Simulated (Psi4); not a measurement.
## Single-point calculation, with input and output: C3H5

C3H5, multiplicity 2, SMILES [CH2]C=C, computed with M06-HF/6-311G*, UKS (Psi4 1.11).

The geometry comes from this level: PBE0-D4/def2-TZVP.

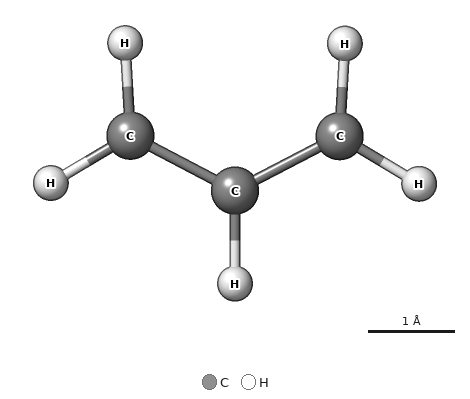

Fig. 1: The structure (ball-and-stick view, seen on its broad side). Bond lengths as drawn: C–C 1.38 Å and C–H 1.08 to 1.09 Å.

## Input (calc.in)
```
memory 1.6 GB

molecule geom {
  0 2
  C     -0.457100     0.959200    -0.623300
  C      0.342900     0.233000     0.231900
  C      0.220600    -1.119900     0.463300
  H     -1.255800     0.480900    -1.179400
  H     -0.314100     2.022300    -0.765500
  H      1.128300     0.766400     0.762900
  H     -0.544000    -1.703500    -0.037600
  H      0.879200    -1.638400     1.147600
  symmetry c1
}

set globals {
  reference uks
  scf_type  df
}

energy('m06-hf/6-311G*')
```

Launched with:
```bash
psi4 -n 1 calc.in calc.out
```

## Output
```
Psi4 1.11 release

   => Loading Basis Set <=

    Name: 6-311G*
    Role: ORBITAL
    Keyword: BASIS

         ---------------------------------------------------------
                                   SCF
                              UKS Reference
                        1 Threads,   1525 MiB Core
         ---------------------------------------------------------

  ==> Geometry <==

    Molecular point group: c1
    Full point group: C1

    Geometry (in Angstrom), charge = 0, multiplicity = 2:

       Center              X                  Y                   Z               Mass
    ------------   -----------------  -----------------  -----------------  -----------------
         C           -0.485598838900     0.939834717552    -0.642555688190    12.000000000000
         C            0.314401161100     0.213634717552     0.212644311810    12.000000000000
         C            0.192101161100    -1.139265282448     0.444044311810    12.000000000000
         H           -1.284298838900     0.461534717552    -1.198655688190     1.007825032230
         H           -0.342598838900     2.002934717552    -0.784755688190     1.007825032230
         H            1.099801161100     0.747034717552     0.743644311810     1.007825032230
         H           -0.572498838900    -1.722865282448    -0.056855688190     1.007825032230
         H            0.850701161100    -1.657765282448     1.128344311810     1.007825032230

  Running in c1 symmetry.

  Rotational constants: A =      1.83431  B =      0.34825  C =      0.29268 [cm^-1]
  Rotational constants: A =  54991.33084  B =  10440.16609  C =   8774.34654 [MHz]
  Nuclear repulsion =   65.147597173527217

  Charge       = 0
  Multiplicity = 2
  Electrons    = 23
  Nalpha       = 12
  Nbeta        = 11

  ==> Algorithm <==

  SCF Algorithm Type is DF.
  DIIS enabled.
  MOM disabled.
  Fractional occupation disabled.
  Guess Type is SAD.
  Energy threshold   = 1.00e-06
  Density threshold  = 1.00e-06
  Integral threshold = 1.00e-12

  ==> Primary Basis <==

  Basis Set: 6-311G*
    Blend: 6-311G*
    Number of shells: 39
    Number of basis functions: 69
    Number of Cartesian functions: 72
    Spherical Harmonics?: true
    Max angular momentum: 2

  ==> DFT Potential <==

   => LibXC <=

    Version 7.1.2

   => Composite Functional: M06-HF <=

    Deriv               =              1
    GGA                 =           TRUE
    Meta                =           TRUE

    Exchange Hybrid     =           TRUE
    MP2 Hybrid          =          FALSE

   => Exchange Functionals <=

    1.0000   XC_HYB_MGGA_X_M06_HF

   => Exact (HF) Exchange <=

    1.0000               HF

   => Correlation Functionals <=

    1.0000   XC_MGGA_C_M06_HF

   => LibXC Density Thresholds  <==

    XC_MGGA_C_M06_HF:  1.00E-12
    XC_HYB_MGGA_X_M06_HF:  1.00E-15

   => Molecular Quadrature <=

    Radial Scheme          =       TREUTLER
    Pruning Scheme         =           NONE
    Nuclear Scheme         =       TREUTLER

    Blocking Scheme        =         OCTREE
    BS radius alpha        =              1
    Pruning alpha          =              1
    Radial Points          =             75
    Spherical Points       =            302
    Total Points           =         173098
    Total Blocks           =           1341
    Max Points             =            256
    Max Functions          =             69
    Weights Tolerance      =       1.00E-15

   => Loading Basis Set <=

    Name: (6-311G* AUX)
    Role: JKFIT
    Keyword: DF_BASIS_SCF

  ==> Integral Setup <==

  DFHelper Memory: AOs need 0.016 GiB; user supplied 0.349 GiB.
  SCF_SUBTYPE=INCORE selected. In-core MEM_DF algorithm will be used.
  Using in-core AOs.

  ==> MemDFJK: Density-Fitted J/K Matrices <==

    J tasked:                   Yes
    K tasked:                   Yes
    wK tasked:                   No
    Memory [MiB]:               357
    Algorithm:                 Core
    Schwarz Cutoff:           1E-12
    Mask sparsity (%):       0.2941
    Fitting Condition:        1E-10

   => Auxiliary Basis Set <=

  Basis Set: (6-311G* AUX)
    Blend: CC-PVTZ-JKFIT
    Number of shells: 125
    Number of basis functions: 387
    Number of Cartesian functions: 463
    Spherical Harmonics?: true
    Max angular momentum: 4

  Cached 100.0% of DFT collocation blocks in 0.768 [GiB].

  Minimum eigenvalue in the overlap matrix is 2.7146046547E-03.
  Reciprocal condition number of the overlap matrix is 4.6839373009E-04.
    Using symmetric orthogonalization.

  ==> Pre-Iterations <==

  SCF Guess: Superposition of Atomic Densities via on-the-fly atomic UHF (no occupation information).

   -------------------------
    Irrep   Nso     Nmo
   -------------------------
     A         69      69
   -------------------------
    Total      69      69
   -------------------------

  ==> Iterations <==

                           Total Energy        Delta E     RMS |[F,P]|

   @DF-UKS iter SAD:  -116.57853088036005   -1.16579e+02   0.00000e+00
   @DF-UKS iter   1:  -117.10459376496904   -5.26063e-01   7.30232e-03 DIIS/ADIIS
   @DF-UKS iter   2:  -117.20252660816011   -9.79328e-02   3.48284e-03 DIIS/ADIIS
   @DF-UKS iter   3:  -117.23017239195039   -2.76458e-02   5.37032e-04 DIIS/ADIIS
   @DF-UKS iter   4:  -117.23148200732906   -1.30962e-03   2.21290e-04 DIIS/ADIIS
   @DF-UKS iter   5:  -117.23174094232320   -2.58935e-04   1.11276e-04 DIIS/ADIIS
   @DF-UKS iter   6:  -117.23186084658339   -1.19904e-04   3.77083e-05 DIIS
   @DF-UKS iter   7:  -117.23187801802069   -1.71714e-05   8.54503e-06 DIIS
   @DF-UKS iter   8:  -117.23187870637109   -6.88350e-07   1.90026e-06 DIIS
   @DF-UKS iter   9:  -117.23187872644357   -2.00725e-08   5.37007e-07 DIIS
  Energy and wave function converged.

  ==> Post-Iterations <==

   Electrons on quadrature grid:
      Nalpha   =   11.9999969924 ; deviation = -3.008e-06
      Nbeta    =   10.9999951876 ; deviation = -4.812e-06
      Ntotal   =   22.9999921801 ; deviation = -7.820e-06

   @Spin Contamination Metric:   4.237038453E-02
   @S^2 Expected:                7.500000000E-01
   @S^2 Observed:                7.923703845E-01
   @S   Expected:                5.000000000E-01
   @S   Observed:                5.000000000E-01

    Orbital Energies [Eh]
    ---------------------

    Alpha Occupied:

       1A    -10.966031     2A    -10.965766     3A    -10.963801
       4A     -1.010255     5A     -0.873474     6A     -0.736645
       7A     -0.652798     8A     -0.600250     9A     -0.540946
      10A     -0.509381    11A     -0.463054    12A     -0.298257

    Alpha Virtual:

      13A      0.119674    14A      0.135093    15A      0.137370
      16A      0.150526    17A      0.191066    18A      0.201432
      19A      0.326740    20A      0.394321    21A      0.404943
      22A      0.432243    23A      0.475525    24A      0.491765
      25A      0.495906    26A      0.550500    27A      0.556241
      28A      0.632806    29A      0.683474    30A      0.692635
      31A      0.766744    32A      0.784374    33A      0.790933
      34A      0.853824    35A      0.868204    36A      0.893344
      37A      0.959945    38A      1.213428    39A      1.226615
      40A      1.413076    41A      1.429040    42A      1.487574
      43A      1.522685    44A      1.544566    45A      1.626813
      46A      1.771447    47A      1.906819    48A      1.913758
      49A      1.970984    50A      2.107618    51A      2.217341
      52A      2.238722    53A      2.464901    54A      2.498206
      55A      2.570151    56A      2.642861    57A      2.673928
      58A      2.759942    59A      2.965788    60A      3.076729
      61A      3.229792    62A      3.387861    63A      3.494052
      64A      3.514355    65A      3.717209    66A      4.060324
      67A     23.407118    68A     23.952048    69A     24.226931

    Beta Occupied:

       1A    -10.966656     2A    -10.966398     3A    -10.964334
       4A     -0.997564     5A     -0.855984     6A     -0.730383
       7A     -0.643067     8A     -0.587903     9A     -0.528696
      10A     -0.505265    11A     -0.414792

    Beta Virtual:

      12A      0.017637    13A      0.111663    14A      0.130890
      15A      0.138540    16A      0.168682    17A      0.186711
      18A      0.195382    19A      0.319330    20A      0.390492
      21A      0.403891    22A      0.428165    23A      0.485076
      24A      0.495900    25A      0.510312    26A      0.549731
      27A      0.558083    28A      0.620677    29A      0.701756
      30A      0.731577    31A      0.761060    32A      0.808862
      33A      0.829125    34A      0.847165    35A      0.879229
      36A      0.908205    37A      0.931748    38A      1.239850
      39A      1.244475    40A      1.434439    41A      1.464511
      42A      1.523091    43A      1.540132    44A      1.546388
      45A      1.630771    46A      1.807307    47A      1.919160
      48A      1.930440    49A      1.996192    50A      2.120810
      51A      2.227551    52A      2.245961    53A      2.511192
      54A      2.593052    55A      2.646101    56A      2.694581
      57A      2.765324    58A      2.862529    59A      2.973071
      60A      3.122416    61A      3.239917    62A      3.411456
      63A      3.534355    64A      3.571935    65A      3.720096
      66A      4.078143    67A     23.411021    68A     23.964939
      69A     24.227703

    Final Occupation by Irrep:
              A
    DOCC [    11 ]
    SOCC [     1 ]
    NA   [    12 ]
    NB   [    11 ]

  @DF-UKS Final Energy:  -117.23187872644357

   => Energetics <=

    Nuclear Repulsion Energy =             65.1475971735272168
    One-Electron Energy =                -284.9046780632271521
    Two-Electron Energy =                 103.2901419209773195
    DFT Exchange-Correlation Energy =      -0.7649397577209728
    Empirical Dispersion Energy =           0.0000000000000000
    VV10 Nonlocal Energy =                  0.0000000000000000
    Total Energy =                       -117.2318787264435684

  UHF NO Occupations:
  HONO-2 :   10  A 1.9992429
  HONO-1 :   11  A 1.9810158
  HONO-0 :   12  A 1.0000000
  LUNO+0 :   13  A 0.0189842
  LUNO+1 :   14  A 0.0007571
  LUNO+2 :   15  A 0.0005731
  LUNO+3 :   16  A 0.0003515

Computation Completed

Properties will be evaluated at   0.000000,   0.000000,   0.000000 [a0]

Properties computed using the SCF density matrix

 Multipole Moments:

 ------------------------------------------------------------------------------------
     Multipole            Electronic (a.u.)      Nuclear  (a.u.)        Total (a.u.)
 ------------------------------------------------------------------------------------

 L = 1.  Multiply by 2.5417464519 to convert [e a0] to [Debye]
 Dipole X            :          0.2295065           -0.2333307           -0.0038243
 Dipole Y            :          0.1559478           -0.1585508           -0.0026031
 Dipole Z            :          0.1551867           -0.1577559           -0.0025692
 Magnitude           :                                                    0.0052917

 ------------------------------------------------------------------------------------

	total time  =         12 seconds =       0.20 minutes

    Psi4 run time: 0:00:11.98
```

## Key numbers

| quantity | value |
| --- | --- |
| outcome | converged |
| total energy | −117.231879 hartree |
| basis functions | 69 |
| ⟨S²⟩ | 0.792 |
| dipole moment | 0.01 D |
| hardware | 1 thread of Intel Xeon @ 3.00GHz (Skylake/Cascade Lake), 64 GiB of memory available, shared host |
| wall time | 14 s |
| peak memory | 1 GiB |
